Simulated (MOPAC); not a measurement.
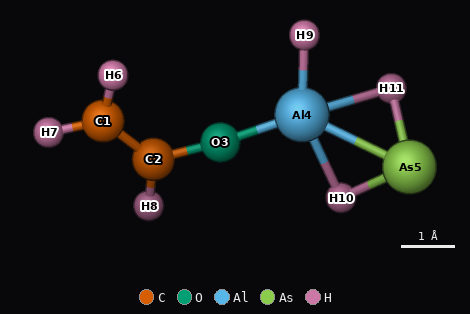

*The structure as given in the input (ball-and-stick view, seen at a tilt; atoms are numbered from 1 in the order of the input). Sticks mark near contacts.*

Bond lengths as drawn: Al–As 2.30 Å, Al–H 1.60 to 1.90 Å, Al–O 1.68 Å, As–H 1.65 to 1.68 Å, C–C 1.33 Å, C–H 1.07 to 1.09 Å and C–O 1.33 Å.

**Property calculation, with input and output: C$_{2}$H$_{6}$AlAsO**

- system: C$_{2}$H$_{6}$AlAsO
- method: PM7, closed shell, dispersion built in (MOPAC 23.2.5)

The geometry was optimised with PM7.

What the program printed
```
MOPAC v23.2.5
PM7 CALCULATION RESULTS

 *  PM7        - The PM7 Hamiltonian to be used
 *  1SCF       - DO 1 SCF AND THEN STOP
 *  THREADS=1  - MULTI-THREADING NOT USED
 *  AUX        - OUTPUT AUXILIARY INFORMATION
 *  VECTORS    - FINAL EIGENVECTORS TO BE PRINTED
 *  BONDS      - FINAL BOND-ORDER MATRIX TO BE PRINTED
PM7 BONDS 1SCF BONDS VECTORS AUX(PRECISION=9) THREADS=1
 PM7 properties

   ATOM   CHEMICAL          X               Y               Z
  NUMBER   SYMBOL      (ANGSTROMS)     (ANGSTROMS)     (ANGSTROMS)

     1       C          1.11507100  *  -1.21888000  *   1.76188200  *
     2       C          0.53982300  *  -1.27714800  *   0.56035500  *
     3       O          0.00403500  *  -0.18823300  *   0.00426100  *
     4      Al         -0.62931600  *   1.26099400  *  -0.56218400  *
     5      As         -1.04126300  *   2.14981300  *  -2.63844000  *
     6       H          1.18175700  *  -0.31234500  *   2.34459300  *
     7       H          1.55845900  *  -2.06847300  *   2.24878700  *
     8       H          0.42434600  *  -2.13585400  *  -0.09729000  *
     9       H         -0.85969900  *   2.32600300  *   0.60947400  *
    10       H         -0.90491600  *   0.54049600  *  -2.29775900  *
    11       H         -2.02332400  *   2.29339700  *  -1.27979400  *

          CARTESIAN COORDINATES

    NO.       ATOM           X           Y           Z

     1         C          1.1151     -1.2189      1.7619
     2         C          0.5398     -1.2771      0.5604
     3         O          0.0040     -0.1882      0.0043
     4        Al         -0.6293      1.2610     -0.5622
     5        As         -1.0413      2.1498     -2.6384
     6         H          1.1818     -0.3123      2.3446
     7         H          1.5585     -2.0685      2.2488
     8         H          0.4243     -2.1359     -0.0973
     9         H         -0.8597      2.3260      0.6095
    10         H         -0.9049      0.5405     -2.2978
    11         H         -2.0233      2.2934     -1.2798

           Empirical Formula: C2 H6 O Al As  =    11 atoms

      MOLECULAR POINT GROUP   :   C1

      RHF CALCULATION, NO. OF DOUBLY OCCUPIED LEVELS = 14

 -------------------------------------------------------------------------------
 PM7 BONDS 1SCF BONDS VECTORS AUX(PRECISION=9) THREADS=1
 PM7 properties

     1SCF WAS SPECIFIED, SO BFGS WAS NOT USED
     SCF FIELD WAS ACHIEVED

                              PM7 CALCULATION

          FINAL HEAT OF FORMATION =        -52.29408 KCAL/MOL =    -218.79841 KJ/MOL

          COSMO AREA              =        149.28 SQUARE ANGSTROMS
          COSMO VOLUME            =        139.43 CUBIC ANGSTROMS

          IONIZATION POTENTIAL    =          9.395368 EV
          HOMO LUMO ENERGIES (EV) =         -9.395 -1.670
          NO. OF FILLED LEVELS    =         14
          MOLECULAR WEIGHT        =        147.9719         POINT GROUP:  C1

          MOLECULAR DIMENSIONS (Angstroms)

            Atom       Atom       Distance
            H     7   As     5     6.95970
            H     9    H     8     3.85134
            H     6    H    11     1.33919

          SCF CALCULATIONS        =          1

          WALL-CLOCK TIME         =      0.031 SECONDS
          COMPUTATION TIME        =      0.029 SECONDS

   ATOM   CHEMICAL          X               Y               Z
  NUMBER   SYMBOL      (ANGSTROMS)     (ANGSTROMS)     (ANGSTROMS)

     1       C          1.11507100  *  -1.21888000  *   1.76188200  *
     2       C          0.53982300  *  -1.27714800  *   0.56035500  *
     3       O          0.00403500  *  -0.18823300  *   0.00426100  *
     4      Al         -0.62931600  *   1.26099400  *  -0.56218400  *
     5      As         -1.04126300  *   2.14981300  *  -2.63844000  *
     6       H          1.18175700  *  -0.31234500  *   2.34459300  *
     7       H          1.55845900  *  -2.06847300  *   2.24878700  *
     8       H          0.42434600  *  -2.13585400  *  -0.09729000  *
     9       H         -0.85969900  *   2.32600300  *   0.60947400  *
    10       H         -0.90491600  *   0.54049600  *  -2.29775900  *
    11       H         -2.02332400  *   2.29339700  *  -1.27979400  *

                             CARTESIAN COORDINATES

   1    C        1.115071000    -1.218880000     1.761882000
   2    C        0.539823000    -1.277148000     0.560355000
   3    O        0.004035000    -0.188233000     0.004261000
   4   Al       -0.629316000     1.260994000    -0.562184000
   5   As       -1.041263000     2.149813000    -2.638440000
   6    H        1.181757000    -0.312345000     2.344593000
   7    H        1.558459000    -2.068473000     2.248787000
   8    H        0.424346000    -2.135854000    -0.097290000
   9    H       -0.859699000     2.326003000     0.609474000
  10    H       -0.904916000     0.540496000    -2.297759000
  11    H       -2.023324000     2.293397000    -1.279794000

           Empirical Formula: C2 H6 O Al As  =    11 atoms

      MOLECULAR POINT GROUP   :   C1

                EIGENVECTORS

   Root No.       6         7         8         9        10        11        12        13

                 6 A       7 A       8 A       9 A      10 A      11 A      12 A      13 A

               -16.490   -15.515   -15.286   -13.374   -12.408   -12.031   -11.172   -10.030

  S   C    1   -0.1335    0.0595   -0.0076    0.0235   -0.0717   -0.0418    0.0139   -0.0016
  Px  C    1   -0.1739    0.2168    0.1334   -0.1551    0.1062    0.0199   -0.0054    0.6448
  Py  C    1   -0.0179   -0.0481    0.0552    0.6527    0.1415    0.0464    0.0316    0.1545
  Pz  C    1   -0.3842    0.3284   -0.1329    0.0071    0.2642    0.1289   -0.0520   -0.3121
  S   C    2    0.1389   -0.0578    0.0064    0.0719    0.0376    0.0191    0.0004   -0.0004
  Px  C    2    0.1461   -0.0639    0.3535    0.0111   -0.0729   -0.0618    0.0470    0.4794
  Py  C    2   -0.0596   -0.0178    0.0897   -0.1080   -0.1959   -0.1220   -0.0181    0.1142
  Pz  C    2    0.2229   -0.3256   -0.1160   -0.0250   -0.2726   -0.1028    0.0217   -0.2376
  S   O    3   -0.0354    0.0014   -0.0041   -0.0663   -0.0589    0.0145    0.0683   -0.0015
  Px  O    3    0.0575    0.1734    0.7262   -0.1801    0.1463    0.0413   -0.0423   -0.3143
  Py  O    3    0.3996   -0.2032    0.2028    0.0167    0.3604    0.2250   -0.0099   -0.0690
  Pz  O    3    0.2008   -0.1673   -0.3516   -0.3475    0.4422    0.2668   -0.1291    0.1681
  S  Al    4    0.0160   -0.0249    0.0017    0.0202   -0.0357    0.0969    0.1938   -0.0060
  Px Al    4   -0.0290   -0.1230    0.2059   -0.0353    0.2068   -0.1157    0.1044   -0.1323
  Py Al    4    0.1128    0.2153   -0.0085   -0.0837   -0.0186    0.0845    0.3455   -0.0526
  Pz Al    4    0.1289    0.0306   -0.0697   -0.0373   -0.0148    0.3394    0.2227    0.0557
  x2 Al    4    0.0355    0.0264    0.0975   -0.0467    0.0629   -0.0110   -0.1518   -0.0333
  xz Al    4    0.0839    0.0278    0.0195    0.0002    0.0153    0.0719   -0.1174    0.0001
  z2 Al    4   -0.0887   -0.1460   -0.0173   -0.0631    0.0659    0.1038    0.0806    0.0173
  yz Al    4   -0.1647   -0.0343    0.1207    0.0085   -0.1755    0.1854    0.1175   -0.0294
  xy Al    4   -0.1112   -0.0937   -0.1111   -0.0272    0.0274   -0.0702   -0.0286    0.0550
  S  As    5    0.0037   -0.0410   -0.0637   -0.0382    0.2460   -0.3210    0.4203    0.0189
  Px As    5   -0.1790   -0.2302    0.0191   -0.0616    0.2084   -0.2305    0.2938   -0.0407
  Py As    5    0.2845    0.3367   -0.1172    0.0229    0.0836   -0.3452    0.2518   -0.0083
  Pz As    5    0.1650    0.1870   -0.0589    0.0422   -0.1180    0.1220   -0.1559   -0.0295
  x2 As    5    0.0615    0.0751   -0.0231    0.0083    0.0086   -0.0685    0.0135   -0.0034
  xz As    5   -0.0480   -0.0654   -0.0063   -0.0191    0.0633   -0.0685    0.0788   -0.0007
  z2 As    5    0.0665    0.0608   -0.0300    0.0038    0.0293   -0.0600    0.0006   -0.0032
  yz As    5    0.0278    0.0428   -0.0089    0.0127   -0.0168   -0.0257    0.0210   -0.0028
  xy As    5    0.0091    0.0101    0.0001    0.0036   -0.0079    0.0075   -0.0259    0.0054
  S   H    6   -0.2140    0.1308   -0.0156    0.3982    0.1680    0.0681    0.0092   -0.0004
  S   H    7   -0.2246    0.2214   -0.0379   -0.4078    0.0003   -0.0009   -0.0344    0.0009
  S   H    8    0.0085    0.1192   -0.0238    0.1380    0.3229    0.1671   -0.0104    0.0032
  S   H    9   -0.0209    0.0467    0.0107   -0.0198   -0.2164    0.4614    0.5612   -0.0077
  S   H   10   -0.2991   -0.3319    0.0957   -0.0119   -0.0640    0.2491   -0.0748    0.0072
  S   H   11    0.2859    0.3452   -0.0611    0.0649   -0.1610    0.1177   -0.1203   -0.0080

   Root No.      14        15        16        17        18        19        20        21

                14 A      15 A      16 A      17 A      18 A      19 A      20 A      21 A

                -9.395    -1.670    -1.539    -1.438    -1.382    -1.309     0.096     1.132

  S   C    1    0.0040   -0.0000    0.0025    0.0019   -0.0009   -0.0012    0.0034   -0.0036
  Px  C    1    0.0507    0.0044   -0.0064   -0.0087    0.0094    0.0118    0.1941   -0.5190
  Py  C    1    0.0179    0.0009   -0.0003   -0.0013    0.0025    0.0027    0.0400   -0.1302
  Pz  C    1   -0.0288   -0.0021   -0.0011    0.0012   -0.0035   -0.0032   -0.1100    0.2522
  S   C    2    0.0074    0.0006   -0.0030   -0.0009   -0.0033    0.0022    0.0070    0.0187
  Px  C    2    0.0318   -0.0031    0.0058    0.0060   -0.0025   -0.0085   -0.2004    0.5802
  Py  C    2    0.0093    0.0002   -0.0068   -0.0019   -0.0080    0.0017   -0.0219    0.1835
  Pz  C    2   -0.0188    0.0009    0.0008   -0.0019    0.0059    0.0024    0.0752   -0.3139
  S   O    3    0.0306   -0.0006    0.0131    0.0086    0.0000   -0.0024   -0.0355   -0.0479
  Px  O    3   -0.0514   -0.0069    0.0004    0.0056   -0.0097   -0.0109   -0.1460   -0.1787
  Py  O    3    0.0060   -0.0029   -0.0039   -0.0006   -0.0050    0.0041   -0.0862   -0.0572
  Pz  O    3    0.0120    0.0025   -0.0191   -0.0165    0.0116    0.0194   -0.0291    0.0383
  S  Al    4    0.0555    0.0121    0.0176    0.0113    0.0148    0.0073   -0.1507   -0.1265
  Px Al    4    0.1514   -0.0146   -0.0229   -0.0034    0.0757    0.0727    0.7810    0.1889
  Py Al    4    0.1960    0.0060    0.0251    0.0428   -0.0205    0.0370    0.1867   -0.0534
  Pz Al    4   -0.1822    0.0116   -0.0146   -0.0111   -0.0155   -0.0050    0.0079    0.1306
  x2 Al    4   -0.0656    0.0121    0.0011   -0.0137    0.0101   -0.0023   -0.0359   -0.0471
  xz Al    4   -0.0705   -0.0070    0.0214   -0.0007   -0.0244   -0.0205    0.0361    0.0077
  z2 Al    4    0.0490   -0.0034    0.0211    0.0176    0.0204   -0.0413    0.0241    0.0398
  yz Al    4   -0.0973    0.0021   -0.0055   -0.0175    0.0144   -0.0053    0.0039   -0.0242
  xy Al    4    0.0107   -0.0109    0.0026   -0.0040    0.0166    0.0193    0.0003    0.0363
  S  As    5   -0.3401   -0.0001   -0.0142   -0.0124    0.0105    0.0358    0.0555    0.0870
  Px As    5    0.5456    0.1789    0.0074   -0.2415   -0.0971   -0.0043   -0.3726   -0.1215
  Py As    5   -0.0285   -0.2401   -0.0182   -0.1648    0.0052   -0.0858   -0.0739    0.0151
  Pz As    5    0.6499   -0.1381    0.0057   -0.0760    0.0806    0.1030    0.1139    0.1637
  x2 As    5    0.0064    0.6145    0.2224    0.2122    0.6616    0.1944   -0.0560    0.0131
  xz As    5    0.1251   -0.5200    0.1126    0.7540    0.1513    0.1488   -0.1557   -0.0582
  z2 As    5    0.1154    0.4309    0.1372    0.4883   -0.5263   -0.4503    0.0898    0.0482
  yz As    5   -0.0080    0.2301   -0.5924    0.1882   -0.3163    0.6584   -0.0351    0.0075
  xy As    5   -0.0718   -0.0082    0.7496   -0.1245   -0.3704    0.5232    0.0185    0.0085
  S   H    6    0.0038   -0.0001    0.0017    0.0009    0.0007   -0.0005   -0.0052   -0.0065
  S   H    7   -0.0024    0.0002   -0.0025   -0.0012   -0.0016    0.0009    0.0063    0.0120
  S   H    8    0.0069   -0.0005   -0.0000    0.0001   -0.0001    0.0015   -0.0249   -0.0171
  S   H    9    0.0237    0.0212    0.0264    0.0203    0.0102   -0.0172    0.0061    0.0085
  S   H   10    0.0200   -0.0345   -0.0263   -0.0313   -0.0009   -0.0183    0.0188    0.0421
  S   H   11    0.0169    0.0450   -0.0300   -0.0308   -0.0186   -0.0110   -0.0461   -0.0832

              NET ATOMIC CHARGES AND DIPOLE CONTRIBUTIONS

  ATOM NO.   TYPE          CHARGE      No. of ELECS.   s-Pop       p-Pop       d-Pop
    1          C          -0.462195        4.4622     1.08883     3.37336
    2          C           0.260270        3.7397     1.10260     2.63713
    3          O          -0.492311        6.4923     1.61394     4.87837
    4         Al           0.199856        2.8001     0.19245     1.77255     0.83514
    5         As          -0.145065        5.1451     1.67747     3.28114     0.18646
    6          H           0.177650        0.8224     0.82235
    7          H           0.164131        0.8359     0.83587
    8          H           0.135934        0.8641     0.86407
    9          H          -0.161935        1.1619     1.16193
   10          H           0.143293        0.8567     0.85671
   11          H           0.180372        0.8196     0.81963
 DIPOLE           X         Y         Z       TOTAL
 POINT-CHG.    -0.882    -1.475    -1.377     2.202
 HYBRID        -0.033    -0.938    -0.570     1.098
 SUM           -0.915    -2.413    -1.947     3.233

          ATOMIC ORBITAL ELECTRON POPULATIONS

     Atom    s        px        py        pz      x^2-y^2     xz        z^2       yz        xy
    1  C   1.08883   1.13401   1.17529   1.06406
    2  C   1.10260   0.88331   0.81073   0.94308
    3  O   1.61394   1.66653   1.49211   1.71974
    4 Al   0.19245   0.39908   0.66125   0.71223   0.12585   0.10211   0.16748   0.30721   0.13248
    5 As   1.67747   1.16394   0.88799   1.22921   0.03151   0.07665   0.05513   0.01069   0.01247
    6  H   0.82235
    7  H   0.83587
    8  H   0.86407
    9  H   1.16193
   10  H   0.85671
   11  H   0.81963

          BONDING CONTRIBUTION OF EACH M.O.

  1.3851  1.7538  1.8020  2.1144  1.7700  1.9489  2.1399  1.1396  1.7817  1.4009
  1.5199  1.5083  1.7283  0.7220 -0.0173 -0.0133 -0.0165 -0.0177 -0.0205 -1.1890
 -1.9487 -1.6765 -1.3139 -1.5944 -1.3424 -1.3819 -1.9415 -1.6520 -1.9395 -1.9367
 -1.9373 -0.1220 -0.4709 -0.5493 -0.6294 -1.0040

            (VALENCIES)   BOND ORDERS

     1  C     (3.924)     2  C 1.930     7  H 0.957     6  H 0.954     3  O 0.057     4 Al 0.018

     2  C     (3.850)     1  C 1.930     8  H 0.953     3  O 0.941     4 Al 0.015

     3  O     (2.314)     4 Al 1.233     2  C 0.941     1  C 0.057     5 As 0.043     9  H 0.012

     4 Al     (4.026)     5 As 1.302     3  O 1.233     9  H 0.928    11  H 0.294    10  H 0.226     1  C 0.018
                          2  C 0.015

     5 As     (2.755)     4 Al 1.302    10  H 0.733    11  H 0.663     3  O 0.043     9  H 0.012

     6  H     (0.968)     1  C 0.954

     7  H     (0.973)     1  C 0.957

     8  H     (0.982)     2  C 0.953

     9  H     (0.974)     4 Al 0.928    10  H 0.019     3  O 0.012     5 As 0.012

    10  H     (0.979)     5 As 0.733     4 Al 0.226     9  H 0.019

    11  H     (0.967)     5 As 0.663     4 Al 0.294

 *                    *
 * JOB ENDED NORMALLY *
 *                    *

 TOTAL JOB TIME:             0.04 SECONDS

 == MOPAC DONE ==
```

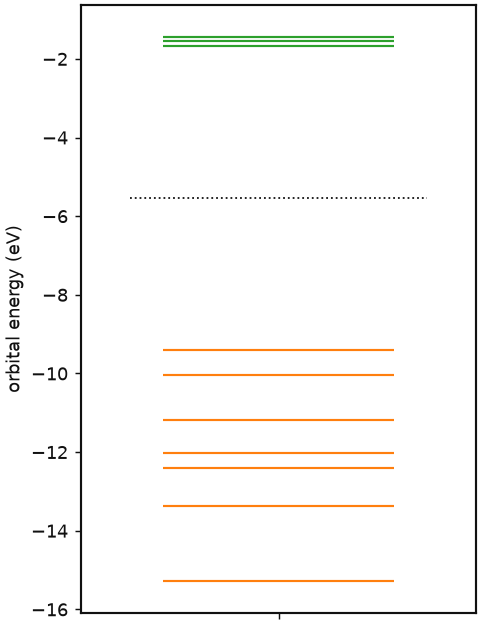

*Orbital energies near the frontier; the dotted line parts filled from empty levels, and levels within 0.02 eV of each other stand side by side.*

Highest filled −9.40 eV, lowest empty −1.67 eV, 7.73 eV apart.

This output came from the following input.

Input file (c2h6alaso.mop)
```
PM7 BONDS 1SCF BONDS VECTORS AUX(PRECISION=9) THREADS=1
PM7 properties

C 1.115071 1 -1.218880 1 1.761882 1
C 0.539823 1 -1.277148 1 0.560355 1
O 0.004035 1 -0.188233 1 0.004261 1
Al -0.629316 1 1.260994 1 -0.562184 1
As -1.041263 1 2.149813 1 -2.638440 1
H 1.181757 1 -0.312345 1 2.344593 1
H 1.558459 1 -2.068473 1 2.248787 1
H 0.424346 1 -2.135854 1 -0.097290 1
H -0.859699 1 2.326003 1 0.609474 1
H -0.904916 1 0.540496 1 -2.297759 1
H -2.023324 1 2.293397 1 -1.279794 1
```

Launched with:
```bash
mopac c2h6alaso.mop
```

Key numbers

```json
{"quantity": "outcome", "value": "converged"}
{"quantity": "heat of formation", "value": "−52.29 kcal/mol"}
{"quantity": "basis functions", "value": "36"}
{"quantity": "HOMO", "value": "−9.39 eV"}
{"quantity": "LUMO", "value": "−1.67 eV"}
{"quantity": "dipole moment", "value": "3.23 D"}
{"quantity": "hardware", "value": "1 thread of Arm Neoverse N1, 16 GiB of memory available, shared host"}
{"quantity": "peak memory", "value": "0.071 GiB"}
```

Remarks

MOPAC's energies along a path are heats of formation.
